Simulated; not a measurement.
**N_i (4-fold void) in AlN (F-43m), charge −2**

Wanted: the geometry of N_i (4-fold void) at charge −2 in AlN (F-43m), and the states that it brings. We take a cell of 54 host atoms with 1 N put in.

Program: an electronic-structure code. Level of theory: plane-wave PAW DFT, r2SCAN, HSE06 and PBE0; relaxation and single points of a defect supercell at fixed charge in a uniform background. Results are calculated unless marked as measured.

## (1) The starting structure

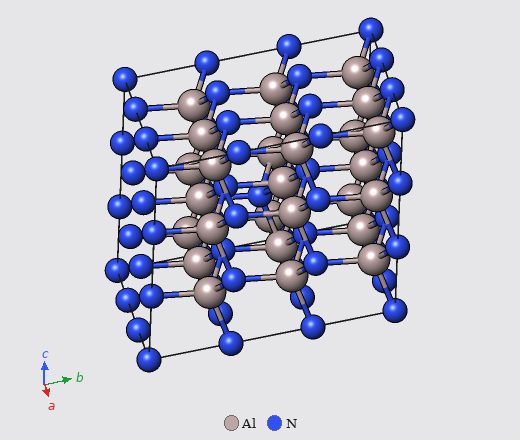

Start, viewed slightly off an axis; aluminium light grey, nitrogen blue. Bonds to atoms that aren't drawn are left out. Some periodic images of atoms are drawn too.

The cell holds 55 atoms: 27 Al and 28 N. Cell: a = 9.269 Å, b = 9.269 Å, c = 9.269 Å, α = 60.0°, β = 60.0°, γ = 60.0°. It derives from AlN (space group F-43m). Nearest the centre at fractional (0.250, 0.917, 0.250): N55 at 0.00 Å, Al21 at 1.89 Å, Al19 at 1.89 Å, Al3 at 1.89 Å, Al33 at 1.89 Å, N20 at 2.18 Å, N4 at 2.18 Å, N2 at 2.18 Å. The cell carries charge −2.

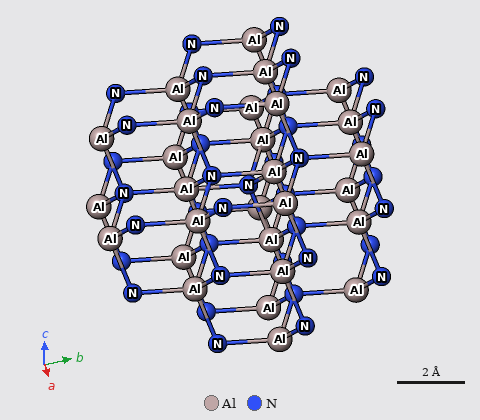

The atoms within 5 Å of the centre.

Coordinates:

```xyz
55
Lattice="0.0000 6.5542 6.5542 6.5542 0.0000 6.5542 6.5542 6.5542 0.0000" Properties=species:S:1:pos:R:3 pbc="T T T"
Al    0.0000    0.0000    0.0000
N     1.0924    1.0924    1.0924
Al    2.1847    2.1847    0.0000
N     3.2771    3.2771    1.0924
Al    4.3695    4.3695    0.0000
N     5.4618    5.4618    1.0924
Al    2.1847    0.0000    2.1847
N     3.2771    1.0924    3.2771
Al    4.3695    2.1847    2.1847
N     5.4618    3.2771    3.2771
Al    6.5542    4.3695    2.1847
N     7.6466    5.4618    3.2771
Al    4.3695    0.0000    4.3695
N     5.4618    1.0924    5.4618
Al    6.5542    2.1847    4.3695
N     7.6466    3.2771    5.4618
Al    8.7389    4.3695    4.3695
N     9.8313    5.4618    5.4618
Al    0.0000    2.1847    2.1847
N     1.0924    3.2771    3.2771
Al    2.1847    4.3695    2.1847
N     3.2771    5.4618    3.2771
Al    4.3695    6.5542    2.1847
N     5.4618    7.6466    3.2771
Al    2.1847    2.1847    4.3695
N     3.2771    3.2771    5.4618
Al    4.3695    4.3695    4.3695
N     5.4618    5.4618    5.4618
Al    6.5542    6.5542    4.3695
N     7.6466    7.6466    5.4618
Al    4.3695    2.1847    6.5542
N     5.4618    3.2771    7.6466
Al    6.5542    4.3695    6.5542
N     7.6466    5.4618    7.6466
Al    8.7389    6.5542    6.5542
N     9.8313    7.6466    7.6466
Al    0.0000    4.3695    4.3695
N     1.0924    5.4618    5.4618
Al    2.1847    6.5542    4.3695
N     3.2771    7.6466    5.4618
Al    4.3695    8.7389    4.3695
N     5.4618    9.8313    5.4618
Al    2.1847    4.3695    6.5542
N     3.2771    5.4618    7.6466
Al    4.3695    6.5542    6.5542
N     5.4618    7.6466    7.6466
Al    6.5542    8.7389    6.5542
N     7.6466    9.8313    7.6466
Al    4.3695    4.3695    8.7389
N     5.4618    5.4618    9.8313
Al    6.5542    6.5542    8.7389
N     7.6466    7.6466    9.8313
Al    8.7389    8.7389    8.7389
N     9.8313    9.8313    9.8313
N     7.6466    3.2771    7.6466
```

The host's dielectric constants go in as inputs: 4.64 for the electrons alone, 8.51 with the ions, computed on the host (DFPT, PBEsol, on the r2SCAN cell), and a cell off the functional's own equilibrium shifts the ionic part.

The cell's shortest repeat is 9.3 Å.

The run is spin-polarised, with the moment locked to 1 μB.

## (2) Relaxation, r2SCAN

Random displacements of about 0.05 Å break the site symmetry at the start, so that the relaxation can reach a distorted minimum if there is one. Forces are taken at one point at (¼, ¼, ¼). The cell holds 2 electrons more than the neutral one, with a uniform background that keeps it neutral on the whole. The electron count is odd, so at least one spin is unpaired; this run locks the moment at 1 μB.

Input file qm2_M1.relax/input.yaml:

```yaml
crystal:
  lattice:
    - [0.0, 2.18472995, 2.18472995]
    - [2.18472995, 0.0, 2.18472995]
    - [2.18472995, 2.18472995, 0.0]
  atoms:
    - { symbol: Al, position: [0.0, 0.0, 0.0] }
    - { symbol: "N", position: [0.25, 0.25, 0.25] }
  supercell: [3, 3, 3]
  defects: [{ interstitial: { symbol: "N", position: [0.25, 0.916667, 0.25] } }]
total_charge: -2
basis:
  ecutwfc: 500
  xc_grid: 2
hamiltonian:
  xc: r2scan
  pseudopotentials: { kind: paw, paw: { folder: soft_1 } }
kpoints:
  mp_grid: { grid: [1, 1, 1], shift: [0.25, 0.25, 0.25] }
magnetization:
  spin_polarized: true
  initial_magnetization: 1
  spin_locking: { lock_magnetization: hard }
scf:
  occupations: { method: fixed }
  max_iter: 60
output:
  forces: true
  charged_corrections:
    epsilon: 4.64
    static_epsilon: 8.51
    defect_position: [0.25, 0.916667, 0.25]
relax:
  f_tol: 0.02
  max_steps: 60
  random_displacement: { amplitude: 0.05, seed: 5403 }
checkpoint:
  write: "../qm2_M1.relax.run"
  compress: false
  write_wavefunctions: true
  write_every: 100000
```

Run with:

```sh
dft run input.yaml --threads 8 --pin off --max-ram 18841MiB --backend cpu --events-out ev --progress --plain --runs-dir out
```

Numbers of over 12 decimals in the logs are rounded to 6 here.

Log:

```text
[... repeated set-up lines and file paths are left out, and long positions are rounded to six places ...]
Warning: This run holds its total moment fixed (magnetization.spin_locking.lock_magnetization: hard) and mixes its density by anderson or broyden (scf.mixing.algorithm, typed or taken by auto). [...]
Engine: dft, aarch64-unknown-linux-gnu
Pseudopotentials: kind: paw
Pseudopotential: Al, paw, valence charge 3, recommended cutoff 500 eV (meta_gga), soft_1/Al.paw
Pseudopotential: N, paw, valence charge 5, recommended cutoff 500 eV (meta_gga), soft_1/N.paw
Functional definition: r2SCAN
  parameter k0 = 0.174
  parameter k1 = 0.065
  parameter a1 = 4.9479
  exchange = r2scan_x(k0 = k0, k1 = k1, a1 = a1)
  correlation = r2scan_c
Crystal: 55 atoms, lattice volume = 563.102 Å³
Basis set: ecut = 500 eV, 14331 PW (Γ), exchange–correlation on 144×144×144 points (8 copies of the dense FFT grid, shifted against one another)
Bands: 167, of which v1, the nominal top of the filled ones, is band 112 counted from 1 (111 counted from 0)
Symmetry: 1 space group operations
k-points: 1
Non-local potential: Al, projectors of the file, l = 0: 2, l = 1: 2, l = 2: 1
Non-local potential: N, projectors of the file, l = 0: 2, l = 1: 2, l = 2: 1
PAW form: soft (Blöchl's): semilocal exchange-correlation on the pseudo side does not see the compensation charge
PAW frozen core: Al, regenerated for the run's functional (the file was generated under x = pbe(κ = 0.804, μ = 0.219515), c = pbe(β = 0.066725))
PAW frozen core: N, regenerated for the run's functional (the file was generated under x = pbe(κ = 0.804, μ = 0.219515), c = pbe(β = 0.066725))
PAW one-centre angular grid: Al, 302 points (default); XC on 160 Gauss nodes
PAW one-centre angular grid: N, 302 points (default); XC on 160 Gauss nodes
Initial density: superposition of atomic densities (chi_scale 0.1, normalization cell, long waves kept (reshape's long-wave potential 0.16 eV rms))
Starting moments: Σ|m| = 1 μB on 55 of 55 sites
Initial wavefunctions: pseudopotential atomic-orbital guess
Functional: x = r2scan, c = r2scan; τ floored in thin density (d = 2e-4 eV/Å³)
SCF iter   1: F=—  HF=-25444.105922 eV  |F-HF|=—  |Δ(HF+E_count)|=         —  Δρ=6.61e-2 (↑6.61e-2 ↓6.47e-2)  dr2=1.20e2  dr2_τ=3.71e0  dr2_m=3.84e-1  M=1.000 μB ∫|m|=1.012 μB  β_m=1.20  ethr=3.10e-3  ⟨swp⟩=5.0  Hψ=1092  notcnv=0  defer=102
preconditioner: auto → Resta (q_TF=auto, 2.338 Å⁻¹)  ε∞=3.4  [insulator: Δε(μ)=0.091 eV  Ē_g=15.196 eV  n_scr=112 (ndim 8)  ℏωp=23.4 eV  f_vac=0.000  ε∞_Penn≈3.4]
spin=Collinear: Resta preconditioning applied to the charge; magnetization (m = ρ↑ − ρ↓) channel mixes plain (no charge-response kernel on spin).
SCF iter   2: F=—  HF=-25422.601123 eV  |F-HF|=—  |Δ(HF+E_count)|=    2.15e1  Δρ=3.46e-2 (↑3.43e-2 ↓3.46e-2)  dr2=3.29e1  dr2_τ=2.63e-1  dr2_m=7.69e-3  M=1.000 μB ∫|m|=1.126 μB  β_m=1.20  ethr=3.10e-3  ⟨swp⟩=3.0  Hψ=587  notcnv=0  defer=106  κ⁻¹=1.0e0(r=1)
SCF iter   3: F=—  HF=-25419.490770 eV  |F-HF|=—  |Δ(HF+E_count)|=    3.11e0  Δρ=1.78e-2 (↑1.78e-2 ↓1.77e-2)  dr2=4.53e0  dr2_τ=4.70e-2  dr2_m=5.47e-3  M=1.000 μB ∫|m|=1.188 μB  β_m=1.20  ethr=3.10e-3  ⟨swp⟩=3.0  Hψ=583  notcnv=0  defer=104  κ⁻¹=6.3e-2(r=2)
SCF iter   4: F=—  HF=-25419.912927 eV  |F-HF|=—  |Δ(HF+E_count)|=   4.22e-1  Δρ=1.19e-2 (↑1.18e-2 ↓1.19e-2)  dr2=1.72e0  dr2_τ=2.66e-2  dr2_m=7.42e-4  M=1.000 μB ∫|m|=1.194 μB  β_m=1.20  ethr=2.03e-3  ⟨swp⟩=2.5  Hψ=325  notcnv=0  defer=106  κ⁻¹=1.8e-2(r=3)
SCF iter   5: F=—  HF=-25420.048299 eV  |F-HF|=—  |Δ(HF+E_count)|=   1.35e-1  Δρ=5.51e-3 (↑5.51e-3 ↓5.46e-3)  dr2=3.44e-1  dr2_τ=6.32e-3  dr2_m=3.24e-4  M=1.000 μB ∫|m|=1.196 μB  β_m=1.20  ethr=7.72e-4  ⟨swp⟩=2.0  Hψ=355  notcnv=0  defer=106  κ⁻¹=3.7e-3(r=4)
SCF iter   6: F=—  HF=-25420.091674 eV  |F-HF|=—  |Δ(HF+E_count)|=   4.34e-2  Δρ=1.07e-3 (↑9.54e-4 ↓1.07e-3)  dr2=1.28e-2  dr2_τ=2.11e-4  dr2_m=9.82e-5  M=1.000 μB ∫|m|=1.199 μB  β_m=1.20  ethr=1.54e-4  ⟨swp⟩=3.0  Hψ=406  notcnv=0  defer=106  κ⁻¹=2.2e-4(r=5)
SCF iter   7: F=—  HF=-25420.095261 eV  |F-HF|=—  |Δ(HF+E_count)|=   3.59e-3  Δρ=8.16e-4 (↑7.06e-4 ↓8.16e-4)  dr2=6.20e-3  dr2_τ=8.86e-5  dr2_m=5.81e-5  M=1.000 μB ∫|m|=1.199 μB  β_m=1.20  ethr=5.73e-6  ⟨swp⟩=2.0  Hψ=405  notcnv=0  defer=107  κ⁻¹=1.7e-5(r=6)
SCF iter   8: F=—  HF=-25420.097424 eV  |F-HF|=—  |Δ(HF+E_count)|=   2.16e-3  Δρ=3.60e-4 (↑2.42e-4 ↓3.60e-4)  dr2=1.12e-3  dr2_τ=6.12e-6  dr2_m=2.84e-5  M=1.000 μB ∫|m|=1.200 μB  β_m=1.20  ethr=2.78e-6  ⟨swp⟩=2.0  Hψ=561  notcnv=0  defer=107  κ⁻¹=1.6e-6(r=7)
SCF iter   9: F=—  HF=-25420.097811 eV  |F-HF|=—  |Δ(HF+E_count)|=   3.87e-4  Δρ=2.73e-4 (↑1.73e-4 ↓2.73e-4)  dr2=5.94e-4  dr2_τ=2.67e-6  dr2_m=1.74e-5  M=1.000 μB ∫|m|=1.199 μB  β_m=1.20  ethr=5.03e-7  ⟨swp⟩=2.5  Hψ=458  notcnv=0  defer=107  κ⁻¹=9.0e-7(r=8)
SCF iter  10: F=—  HF=-25420.097961 eV  |F-HF|=—  |Δ(HF+E_count)|=   1.50e-4  Δρ=1.94e-4 (↑1.25e-4 ↓1.94e-4)  dr2=2.96e-4  dr2_τ=1.59e-6  dr2_m=8.72e-6  M=1.000 μB ∫|m|=1.199 μB  β_m=1.20  ethr=2.66e-7  ⟨swp⟩=2.5  Hψ=457  notcnv=0  defer=107  κ⁻¹=1.2e-6(r=8)
SCF iter  11: F=—  HF=-25420.098096 eV  |F-HF|=—  |Δ(HF+E_count)|=   1.35e-4  Δρ=9.39e-5 (↑6.66e-5 ↓9.39e-5)  dr2=8.98e-5  dr2_τ=3.98e-7  dr2_m=1.73e-6  M=1.000 μB ∫|m|=1.199 μB  β_m=1.20  ethr=1.33e-7  ⟨swp⟩=3.0  Hψ=460  notcnv=0  defer=107  κ⁻¹=4.1e-6(r=8)
SCF iter  12: F=—  HF=-25420.098132 eV  |F-HF|=—  |Δ(HF+E_count)|=   3.60e-5  Δρ=5.16e-5 (↑4.06e-5 ↓5.16e-5)  dr2=3.12e-5  dr2_τ=2.23e-7  dr2_m=3.93e-7  M=1.000 μB ∫|m|=1.200 μB  β_m=1.20  ethr=4.03e-8  ⟨swp⟩=3.0  Hψ=460  notcnv=0  defer=107  κ⁻¹=8.4e-6(r=8)
SCF iter  13: F=-25420.098139 eV  HF=-25420.098139 eV  |F-HF|=7.68e-9  |Δ(HF+E_count)|=   7.61e-6  Δρ=1.86e-5 (↑1.66e-5 ↓1.86e-5)  dr2=3.31e-6  dr2_τ=7.08e-8  dr2_m=7.01e-8  M=1.000 μB ∫|m|=1.200 μB  ethr=4.48e-9  ⟨swp⟩=2.0  Hψ=960  notcnv=0
SCF 1 converged in 13 iterations: F = -25420.098139 eV  dr2 = 3.31e-6
  greatest PAW one-centre occupation: 0.861 electrons in one spin orbital (limit 2), on the N atom at site 54 (counted from 0), in its partial waves of l = 0
relax step   1: F+E_penalty+E_count = -25420.09813920 eV  Δ(F+E_penalty+E_count) = +0.000e0 eV  max|allowed force component| = 5.604e0 eV/Å  Δτ_max = 0.0000 Å  (13 SCF iters, dr2 threshold 1.00e-5 eV, accepted)
[... the SCF cycles and remarks between the steps are left out from here to the last step ...]
relax step   2: F+E_penalty+E_count = -25423.83553441 eV  Δ(F+E_penalty+E_count) = -3.737e0 eV  max|allowed force component| = 3.408e0 eV/Å  Δτ_max = 0.1423 Å  (8 SCF iters, dr2 threshold 1.00e-4 eV, accepted)
[...]
relax step   6: F+E_penalty+E_count = -25425.26147229 eV  Δ(F+E_penalty+E_count) = -5.757e-4 eV  max|allowed force component| = 7.637e-2 eV/Å  Δτ_max = 0.0154 Å  (8 SCF iters, dr2 threshold 4.77e-7 eV, accepted)
relax step   7: F+E_penalty+E_count = -25425.03922292 eV  Δ(F+E_penalty+E_count) = +2.222e-1 eV  max|allowed force component| = 7.073e-1 eV/Å  Δτ_max = 0.0715 Å  (9 SCF iters, dr2 threshold 8.02e-7 eV, rejected (line search))
relax step   8: F+E_penalty+E_count = -25425.26362087 eV  Δ(F+E_penalty+E_count) = -2.149e-3 eV  max|allowed force component| = 3.009e-2 eV/Å  Δτ_max = 0.0063 Å  (10 SCF iters, accepted)
SCF iter   1: F=—  HF=-25425.263929 eV  |F-HF|=—  |Δ(HF+E_count)|=         —  Δρ=6.30e-5 (↑5.73e-5 ↓6.30e-5)  dr2=7.20e-5  dr2_τ=4.31e-5  dr2_m=3.53e-6  M=1.000 μB ∫|m|=1.157 μB  β_m=1.20  ethr=1.72e-7  ⟨swp⟩=4.0  Hψ=663  notcnv=0  defer=107
SCF iter   2: F=—  HF=-25425.263697 eV  |F-HF|=—  |Δ(HF+E_count)|=   2.32e-4  Δρ=3.86e-5 (↑3.74e-5 ↓3.86e-5)  dr2=3.37e-5  dr2_τ=1.31e-7  dr2_m=4.94e-8  M=1.000 μB ∫|m|=1.157 μB  β_m=1.20  ethr=3.23e-8  ⟨swp⟩=2.0  Hψ=570  notcnv=0  defer=102  κ⁻¹=1.0e0(r=1)
SCF iter   3: F=—  HF=-25425.263691 eV  |F-HF|=—  |Δ(HF+E_count)|=   5.85e-6  Δρ=2.03e-5 (↑2.03e-5 ↓2.02e-5)  dr2=9.11e-6  dr2_τ=4.40e-8  dr2_m=1.03e-8  M=1.000 μB ∫|m|=1.157 μB  β_m=1.20  ethr=1.51e-8  ⟨swp⟩=3.0  Hψ=413  notcnv=0  defer=102  κ⁻¹=1.4e-1(r=2)
SCF iter   4: F=—  HF=-25425.263690 eV  |F-HF|=—  |Δ(HF+E_count)|=   1.34e-6  Δρ=7.77e-6 (↑7.77e-6 ↓7.26e-6)  dr2=1.22e-6  dr2_τ=9.49e-9  dr2_m=5.32e-9  M=1.000 μB ∫|m|=1.157 μB  β_m=1.20  ethr=4.09e-9  ⟨swp⟩=2.0  Hψ=399  notcnv=0  defer=102  κ⁻¹=7.7e-3(r=3)
SCF iter   5: F=—  HF=-25425.263690 eV  |F-HF|=—  |Δ(HF+E_count)|=   8.88e-9  Δρ=3.24e-6 (↑3.18e-6 ↓3.24e-6)  dr2=2.06e-7  dr2_τ=1.46e-9  dr2_m=2.72e-9  M=1.000 μB ∫|m|=1.157 μB  β_m=1.20  ethr=5.46e-10  ⟨swp⟩=2.0  Hψ=401  notcnv=0  defer=102  κ⁻¹=1.4e-3(r=4)
SCF iter   6: F=-25425.263690 eV  HF=-25425.263690 eV  |F-HF|=1.93e-9  |Δ(HF+E_count)|=   2.29e-8  Δρ=1.85e-6 (↑1.85e-6 ↓1.85e-6)  dr2=6.64e-8  dr2_τ=5.07e-10  dr2_m=5.94e-10  M=1.000 μB ∫|m|=1.157 μB  ethr=4.48e-11  ⟨swp⟩=3.0  Hψ=759  notcnv=0
SCF 9 converged in 6 iterations: F = -25425.263690 eV  dr2 = 6.64e-8
relax step   9: F+E_penalty+E_count = -25425.26368961 eV  Δ(F+E_penalty+E_count) = -6.875e-5 eV  max|allowed force component| = 9.955e-3 eV/Å  Δτ_max = 0.0011 Å  (6 SCF iters, accepted)
NSCF: frozen V_eff on 1 k-points
the band table was solved once a step of the walk had ended and its energy, with any forces and stress, was formed, with the checks that follow a solve (1965 applications of the Hamiltonian). They found nothing against the state; [...]
iter 1 solved again at ethr=2.98e-11 eV; its pass at ethr=3.10e-3 eV (dr2=6.64e-8 eV) is discarded
SCF iter   1: F=—  HF=-25425.263690 eV  |F-HF|=—  |Δ(HF+E_count)|=         —  Δρ=1.85e-6 (↑1.85e-6 ↓1.85e-6)  dr2=6.63e-8  dr2_τ=5.07e-10  dr2_m=5.95e-10  M=1.000 μB ∫|m|=1.157 μB  β_m=1.20  ethr=2.98e-11  ⟨swp⟩=1.0  Hψ=934  notcnv=0
SCF iter   2: F=-25425.263690 eV  HF=-25425.263690 eV  |F-HF|=8.08e-10  |Δ(HF+E_count)|=   5.05e-9  Δρ=1.34e-6 (↑1.34e-6 ↓1.32e-6)  dr2=3.61e-8  dr2_τ=2.21e-10  dr2_m=2.42e-11  M=1.000 μB ∫|m|=1.157 μB  ethr=2.98e-11  ⟨swp⟩=2.0  Hψ=565  notcnv=0
SCF 10 converged in 2 iterations: F = -25425.263690 eV  dr2 = 3.61e-8
NSCF: frozen V_eff on 1 k-points
the band table was solved once a step of the walk had ended and its energy, with any forces and stress, was formed, with the checks that follow a solve (1283 applications of the Hamiltonian). They found nothing against the state; [...]
SCF converged after 2 iterations
Stability not checked: this state was not tested for a lower state beside it, because the mixer in use, unlike msr1, does not test its closes by its own steps (another_mixer; see scf.mixing.algorithm and scf.lower_state_search)
Magnetization: 1.0000 μB (112.0000 up, 111.0000 down)
Absolute magnetization: 1.1602 μB (∫|ρ↑−ρ↓|, with the PAW one-centre terms)
Spin contamination: 0.0057 ħ² per cell (⟨S²⟩ above its minimum at these occupations)
Per-site moments (μB) at R_I (Å): [(6.712264344007844e-5, 0.742486), (-0.00133849, 0.739801), (0.00234379, 0.744747), [... 52 left out ...]
Free energy (F): -25425.263690 eV
Harris-Foulkes:  -25425.263690 eV  (|F-HF|=8.08e-10)
Internal energy: -25425.263690 eV  (E = F + TS)
E sigma→0 (E₀):  -25425.263690 eV
Fermi energy:    8.661839 (↑ 8.609278, ↓ 8.661839) eV
--- Per-component energies (eV) ---
  E_band       = 367.357440
  E_kinetic    = 4449.706748
  E_local      = -5916.889381  (includes V_loc(G=0)·N_el)
  E_nonlocal   = 1219.894451
  E_hartree    = 2215.776481
  E_xc         = -2684.117802
  E_vxc        = -3301.079544  (∫ρ·V_xc dr)
  E_paw        = -16470.281294  (= ΣΔE_a)
  E_vpaw       = -691.985983  (= ΣTr[D̂ρ^β])
  E_aug_tail   = -0.000059  (compensation charges beyond the density's cutoff)
  E_vtau       = 176.158257  (kinetic-family band-sum trace: ∫τ·v_τ [+ j·A + Jᵃ·Aᵃ] dr)
  E_ewald      = -8236.902102
  E_core_change = -2.450733  (= ΣΔE_core)
  E_smearing   = -0.000000  (= −TS)
  E_closure    = 0.000000  (closes the sum)
  E_deformation_potential = -34.785136  (in the stress; not in F)
  Σ components = -25425.263690   (vs F -25425.263690, Δ=0.00e0)
--- Forces (eV/Å), atoms counted from 1 ---
  atom   1  Al     0.00028208    -0.00317127    -0.00066924
  atom   2  N      0.00270663     0.00137285     0.00013085
  atom   3  Al     0.00430265     0.00400989     0.00275972
  atom   4  N     -0.01003674     0.00145967     0.00071600
  [... 14 atoms left out ...]
  atom  19  Al     0.00309423    -0.00317315     0.00251136
  atom  20  N     -0.00010304     0.00046508    -0.00244071
  atom  21  Al     0.00525223    -0.00212433    -0.00454677
  [... 10 atoms left out ...]
  atom  32  N     -0.00820903     0.00089848    -0.00041590
  atom  33  Al     0.00257181     0.00495119    -0.00159845
  atom  34  N      0.00307355    -0.00387110    -0.00078852
  [... 20 atoms left out ...]
  atom  55  N      0.00705600     0.00427958    -0.00086138
  max |Σ_I F_I| component: 7.91e-3 eV/Å
--- Charged-cell corrections in eV (Makov–Payne, q = -2.000 e, ε = 8.510) ---
  F (periodic)     = -25425.263690  (uncorrected; the corrections below are reported, never added to it)
  E_corr1          = +1.183667  (monopole, q²α_M/2εL)
  F Makov-Payne    = -25424.080023  (F + E_corr1; no measured alignment; for a localised charge, not one spread in a band: unchecked)
  no potential alignment in this run, which stands beside a crystal: run the host's input off dft write-host-input, and read the two finished runs by dft place-levels (neither reads a slab, a wire or a sheet, whose cell leaves a vacuum)
--- Band table (eV) ---
  k-point 0 ↑: bands = ["-9.0094", "-8.3156", "-7.9891", "-7.7552", [... 159 left out ...] "18.6998", "18.9028", "18.9234", "19.1832"]
  k-point 0 ↓: bands = ["-8.9307", "-8.1764", "-7.8075", "-7.7361", [... 159 left out ...] "18.7098", "18.9083", "18.9278", "19.2008"]
--- Relaxed structure (9 steps of the walk, 8 accepted, 0 SCFs on fresh bases) ---
  F+E_penalty+E_count = -25425.26368961 eV   max|allowed force component| = 9.955e-3 eV/Å
  atoms:
    - { symbol: Al, position: [-0.004868, 0.003349, -0.004195] }
    - { symbol: N, position: [0.065404, 0.102510, 0.063233] }
    - { symbol: Al, position: [0.011553, 0.007908, 0.321963] }
    - { symbol: N, position: [0.064918, 0.102330, 0.433477] }
    [... 14 atoms left out ...]
    - { symbol: Al, position: [0.323870, -0.009635, 0.010251] }
    - { symbol: N, position: [0.422980, 0.089498, 0.075306] }
    - { symbol: Al, position: [0.323908, -0.009617, 0.338742] }
    [... 10 atoms left out ...]
    - { symbol: N, position: [0.435953, 0.731964, 0.063288] }
    - { symbol: Al, position: [0.341370, 0.678124, 0.321952] }
    - { symbol: N, position: [0.435795, 0.731466, 0.433424] }
    [... 20 atoms left out ...]
    - { symbol: N, position: [0.249762, 0.916341, 0.249118] }
```

The job ended after 88 s (8 threads of Arm Neoverse V1, shared host; peak memory 1.9 GiB).

[end of part 1 of 3]

[Logs are printed without paths, hosts, clocks, repeated set-up lines and the standing remarks that a program may print on its own settings, such as how far it seeks lower states.]

[Hosts, paths, dates, database ids (printed as entryN), source tags and the programs' standing remarks are cut or masked in the printed files.]

[A defect's name tells the site on which it was built; relaxed atoms can leave that site.]

[For some hosts the program warned that the k-mesh of the response run may be too coarse for force constants and the static dielectric constant; such warnings are not shown here.]
